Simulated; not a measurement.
# ZnH2 (model cell, started as CdI2 type): from the cell to its phonons, part 2 of 3

How does ZnH2 (model cell, started as CdI2 type) vibrate, and is this structure a minimum?

DFT PBEsol, scalar-relativistic, plane waves, PAW.

So far. Step 4 (Relaxing to small forces for the phonons): The largest force component left is 0.044 meV/Å and the pressure is -0.002 GPa, within the tolerances set. The cell now holds 9.33 Å³/atom. The relaxed cell has a = 2.737, c = 4.312 Å (conventional setting).

The structure was built from a prototype and need not be the compound's stable phase.

### Step 5. Modes at Γ

The zone centre comes first: it holds the modes that light can see, as far as symmetry allows. The response to a homogeneous field gives the Born charges and the dielectric tensor, and its change with displacement the Raman tensors.

input.yaml

```yaml
crystal:
  lattice:
    - [2.7370947116, 0.0, 0.0]
    - [-1.3685473558, 2.3703935528, 0.0]
    - [0.0, 0.0, 4.3124488897]
  atoms:
    - { symbol: Zn, position: [0.0, 0.0, 0.0] }
    - { symbol: H, position: [0.3333333333, 0.6666666667, 0.2281829056] }
    - { symbol: H, position: [0.6666666667, 0.3333333333, 0.7718170944] }
kpoints:
  mp_grid: { grid: [12, 12, 6] }
hamiltonian:
  xc: pbesol
scf:
  occupations: { method: fixed }
output:
  eigenvalues: true
phonons:
  method: dfpt
  dielectric: true
  rigid_motions: translations
  raman: true
```

Started as:

```sh
$ dft run input.yaml --threads 4 --pin off --max-ram 7168MiB --backend cpu --events-out ev --progress --plain --runs-dir out
```

Numbers of over 12 decimals in the logs are rounded to 6 here.

The log of the run:

```text
[...]
Crystal: 3 atoms, lattice volume = 27.979 Å³
Basis set: ecut = 420 eV, 537 PW (Γ), exchange–correlation on 40×40×60 points (8 copies of the dense FFT grid, shifted against one another)
Bands: 11, of which v1, the nominal top of the filled ones, is band 7 counted from 1 (6 counted from 0)
Symmetry: 12 space group operations
k-points: 242 of 864 (irreducible under 2 space group operations, time reversal used)
[...]
SCF iter   1: F=—  HF=-3311.408251 eV  |F-HF|=—  |Δ(HF+E_count)|=         —  Δρ=9.77e-3  dr2=1.35e-2  ethr=1.77e-3  ⟨swp⟩=4.8  Hψ=13674  notcnv=0  defer=469
[...]
SCF iter   8: F=-3311.404011 eV  HF=-3311.404011 eV  |F-HF|=9.09e-13  |Δ(HF+E_count)|=  2.46e-11  Δρ=3.41e-8  dr2=2.52e-13  ethr=1.00e-12  ⟨swp⟩=6.9  Hψ=14506  notcnv=0
SCF 1 converged in 8 iterations: F = -3311.404011 eV  dr2 = 2.52e-13
[...]
DFPT response loops at Γ: preconditioner auto → none (the input reference at scf.mixing.eps_inf says where Resta's filter doesn't serve); β = 0.50; Broyden in place of MSR1
── the response to a field inside a basis, on 16×16×10 k-points: an SCF that follows is theirs, and a resumed run solves both again ──
Bands: 8, of which v1, the nominal top of the filled ones, is band 7 counted from 1 (6 counted from 0)
k-points: 680
[...]
Eigensolver: Dense (680 Hₖ)
SCF iter   1: F=—  HF=-3311.406070 eV  |F-HF|=—  |Δ(HF+E_count)|=         —  Δρ=3.99e-4  dr2=9.09e-6  ethr=1.00e-1
[...]
SCF iter   6: F=-3311.406076 eV  HF=-3311.406076 eV  |F-HF|=2.73e-12  |Δ(HF+E_count)|=   1.36e-9  Δρ=6.98e-8  dr2=8.20e-13  ethr=5.87e-12
SCF 1 converged in 6 iterations: F = -3311.406076 eV  dr2 = 8.20e-13
[...]
SCF converged after 8 iterations
Free energy (F): -3311.404011 eV
[...]
Internal energy: -3311.404011 eV  (E = F + TS)
E sigma→0 (E₀):  -3311.404011 eV
Fermi energy:    4.302212 eV
[...]
--- Band table (eV; the first three rows and the last of 242) ---
  k-point 0: bands = [... 3 lower, -2.3100, -1.8555, -1.8555, 0.9784, 8.2918, 18.0669, 19.3689, 21.9201]
  k-point 1: bands = [... 3 lower, -2.3054, -1.8561, -1.8561, 0.4576, 9.2473, 17.9686, 19.1346, 22.0175]
  k-point 2: bands = [... 3 lower, -2.1941, -1.8574, -1.8574, -0.4871, 11.5037, 16.8106, 19.0795, 22.2312]
  k-point 241: bands = [... 3 lower, -2.1165, -1.8553, 0.3369, 3.6456, 8.3489, 8.5495, 11.6085, 12.9214]
--- Phonons (Γ-DFPT): 4 representative perturbations + reference, on 242 of 864 k-points (Σ response iterations 15) ---
  k mesh reduced under 2 symmetry operations, with k and −k counted as one. Each operation leaves every solved perturbation unchanged. A smaller set is not considered because the run solves the response to a homogeneous field
  ASR residual: 6.317e-6 → 0.000e0 eV/Å²; symmetrization residual: 3.146e-7 eV/Å²
  ASR residual per site (eV/Å²): 6.32e-6 8.19e-7 8.19e-7
  Γ frequencies (cm⁻¹): 0.00 0.00 0.00 417.03 417.03 932.82 989.34 989.34 1139.00
  ε∞ (high-frequency dielectric tensor):
        9.077849    -0.000000     0.000000
        0.000000     9.077849     0.000000
        0.000000     0.000000     3.833001
  ε⁰ (static dielectric tensor: ions relaxed, cell fixed):
       40.835492    -0.000000     0.000000
       -0.000000    40.835492    -0.000000
        0.000000    -0.000000     4.362008
  ε⁰ − ε∞ (ionic part):
       31.757643    -0.000000     0.000000
       -0.000000    31.757643    -0.000000
        0.000000    -0.000000     0.529007
  softest optical mode at Γ: 417.03 cm⁻¹; the repairs (sum rule, projections) moved no ω² at Γ by more than (0.99 cm⁻¹)²
  Born effective charges Z* (e; rows j = field, columns β = displacement):
    site 0:
         2.47827    0.00000    0.00000
         0.00000    2.47827    0.00000
        -0.00000    0.00000    0.71546
    site 1:
        -1.23913    0.00000    0.00000
        -0.00000   -1.23913   -0.00000
        -0.00000   -0.00000   -0.35773
    site 2:
        -1.23913    0.00000    0.00000
        -0.00000   -1.23913   -0.00000
         0.00000   -0.00000   -0.35773
  Z* charge neutrality: 1.683e-3 e pre-enforcement
  solved inside a basis spanned on kpoints, on 16×16×10 k-points transformed towards the longest dipole: ε∞ is read to err by 2.7e-2, Z* by 1.4e-2 e (field_mesh: kpoints solves on kpoints); Z* is corrected for what the basis lacks
  Raman tensors (in the event stream and the table raman_tensors.tsv): an entry may err by 4.6e-2 Å², one of the second-order susceptibility by 1.0e-19 pm/V (basis, points and sum rule); their sum over the sites missed zero by 1.776e-15 Å² ahead of its enforcement
  optical modes at Γ without the LO–TO term, one row a degenerate level:
      ω (cm⁻¹)  modes    IR ((D/Å)²/amu)  static Raman (Å⁴/amu)  depolarisation
        417.03      2           144.9065                 0.0000               —
        932.82      1             6.0386                 0.0000               —
        989.34      2             0.0000              2792.7526           0.750
       1139.00      1             0.0000               688.6780           0.142
  optical modes at Γ + LO–TO along q̂ = [1.0000, 0.0000, 0.0000]:
      ω (cm⁻¹)  modes    IR ((D/Å)²/amu)  static Raman (Å⁴/amu)  depolarisation
        417.03      1            72.4532                 0.0000               —
        884.49      1            72.4532                 0.0000               —
        932.82      1             6.0386                 0.0000               —
        989.34      2             0.0000              2792.7526           0.750
       1139.00      1             0.0000               688.6780           0.142
  optical modes at Γ + LO–TO along q̂ = [0.0000, 1.0000, 0.0000]:
      ω (cm⁻¹)  modes    IR ((D/Å)²/amu)  static Raman (Å⁴/amu)  depolarisation
        417.03      1            72.4532                 0.0000               —
        884.49      1            72.4532                 0.0000               —
        932.82      1             6.0386                 0.0000               —
        989.34      2             0.0000              2792.7526           0.750
       1139.00      1             0.0000               688.6780           0.142
  optical modes at Γ + LO–TO along q̂ = [0.0000, 0.0000, 1.0000]:
      ω (cm⁻¹)  modes    IR ((D/Å)²/amu)  static Raman (Å⁴/amu)  depolarisation
        417.03      2           144.9065                 0.0000               —
        989.34      2             0.0000              2792.7526           0.750
        995.11      1             6.0386                 0.0000               —
       1139.00      1             0.0000               688.6780           0.142
```

It took 8 min on 4 threads of Arm Neoverse N1, shared host; peak memory 2.5 GiB; 23 min of CPU time.

This step gave:

| Item | Value |
| --- | --- |
| sum-rule residual before enforcement | 6.32e-6 eV/Å² |
| miss of the charge sum rule | 0.001683 e |
| estimated error of the dielectric tensor | 0.02695 |
| estimated error of the Born charges | 0.01384 e |
| point group | -3m |
| highest optical mode at the zone centre (no LO-TO term) | 1139 cm⁻¹ |
| lowest optical zone-centre mode | 417.0 cm⁻¹ |
| mean high-frequency dielectric constant | 7.330 |
| largest Born charge (third of the trace) | 1.891 e |
| mean static dielectric constant | 28.68 |
| top of the zone-centre spectrum with the field | 1139 cm⁻¹ |

Without the LO-TO term. Patterns of degenerate modes are one choice out of their space. The modes at Γ (shares of kinetic energy by element, %):

| mode | frequency (cm⁻¹) | symmetry | Zn % | H % |
| --- | --- | --- | --- | --- |
| 1 | 0.0 | acoustic | 97 | 3 |
| 2 | 0.0 | acoustic | 97 | 3 |
| 3 | 0.0 | acoustic | 97 | 3 |
| 4 | 417.0 | Eu | 3 | 97 |
| 5 | 417.0 | Eu | 3 | 97 |
| 6 | 932.8 | A2u | 3 | 97 |
| 7 | 989.3 | Eg | 0 | 100 |
| 8 | 989.3 | Eg | 0 | 100 |
| 9 | 1139.0 | A1g | 0 | 100 |

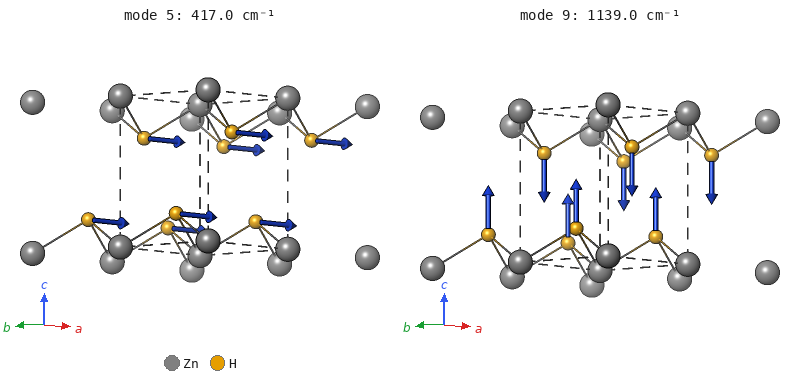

Displacement patterns of modes 5 and 9 at Γ; arrows are exaggerated. Bonds to atoms that aren't drawn are left out. 2×2×1 cells are drawn. Some periodic images of atoms are drawn too.

Optical modes at the zone centre, without and with the macroscopic field of the longitudinal modes; each column is sorted by frequency, so a row need not hold one and the same mode. Modes with and without the field, by row:

```csv
rank among optical modes,no field (cm⁻¹),"q along (1, 0, 0) (cm⁻¹)","q along (0, 0, 1) (cm⁻¹)"
1,417,417,417
2,417,884.5,417
3,932.8,932.8,989.3
4,989.3,989.3,989.3
5,989.3,989.3,995.1
6,1139,1139,1139
```

Born charge (rows field, columns displacement) (e), principal values of the symmetric part by kind of site:

```
atom  atoms with these values    low  middle   high   mean
 Zn1                        1   0.72    2.48   2.48   1.89
  H2                        2  -1.24   -1.24  -0.36  -0.95
```

In full for Zn1:

```
2.48 0.00 0.00
0.00 2.48 0.00
0.00 0.00 0.72
```

High-frequency dielectric tensor:

```
9.08 0.00 0.00
0.00 9.08 0.00
0.00 0.00 3.83
```

Static dielectric tensor (ions relaxed, fixed cell):

```
40.84  0.00  0.00
 0.00 40.84  0.00
 0.00  0.00  4.36
```

Transverse modes. Infrared lines, with heights relative to the strongest:

| position (cm⁻¹) | label | relative intensity |
| --- | --- | --- |
| 417 | Eu | 100 |
| 933 | A2u | 4.2 |
| 989 | Eg | 0.0 |
| 1139 | A1g | 0.0 |

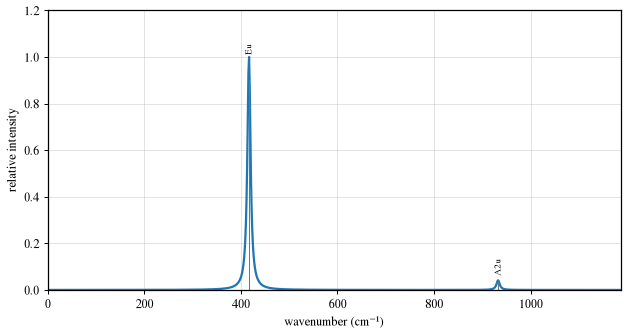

The infrared spectrum, broadened with Lorentzians of width 8 cm⁻¹; bars mark the lines.

Activity x (w_L - w)^4 (n + 1)/w, 532 nm, 300 K; modes without the macroscopic field alone. Lines of the Raman spectrum (strongest = 100):

| position (cm⁻¹) | label | relative intensity |
| --- | --- | --- |
| 417 | Eu | 0.0 |
| 933 | A2u | 0.0 |
| 989 | Eg | 100 |
| 1139 | A1g | 21 |

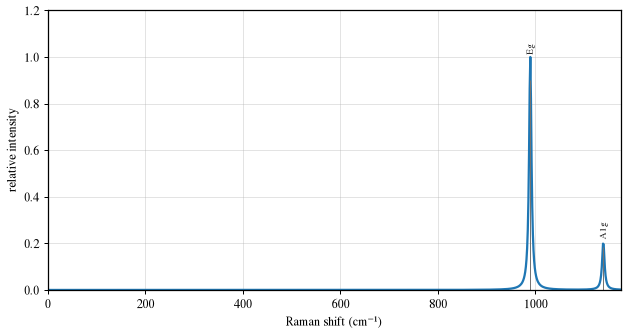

The Raman spectrum, broadened with Lorentzians of width 6 cm⁻¹; bars mark the lines.

Before it was imposed, the acoustic sum rule was missed by 6.3e-6 eV/Å² and the charge sum rule by 0.0017 e. Small misses are needed for a sound result but don't prove that mesh and cutoff are converged. The lowest optical mode is real, 417 cm⁻¹.

[end of part 2 of 3]

[Logs are printed without paths, hosts, clocks, repeated set-up lines and the standing remarks that a program may print on its own settings, such as how far it seeks lower states.]

[Hosts, paths, dates, database ids (printed as entryN), source tags and the programs' standing remarks are cut or masked in the printed files.]
